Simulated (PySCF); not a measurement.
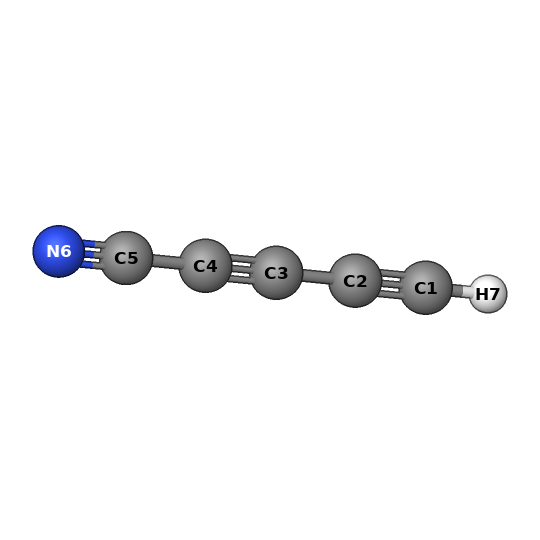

The geometry was computed by an optimisation with PBE0-D3(BJ)/def2-SVP. No frequency run is at hand to confirm it as a minimum. Level of theory: B3LYP/cc-pVTZ indirect spin-spin coupling, non-relativistic, gas phase (PySCF 2.14.0). Isotopes: 13C, 1H, 15N.

Give the spin–spin coupling constants of these pairs, with the number of bonds between them: C2/C3, C4/N6, C1/C4, C2/C5, C3/N6.

| pair | bonds apart | J (Hz) |
| --- | --- | --- |
| C2, C3 | 1 | 194.8 |
| C4, N6 | 2 | 5.2 |
| C1, C4 | 3 | 20.0 |
| C2, C5 | 3 | 7.4 |
| C3, N6 | 3 | −10.0 |

Cost: the B3LYP/cc-pVTZ indirect spin-spin coupling run behind this (7 atoms in its input) took 22 s of wall time on one thread (processor not recorded).
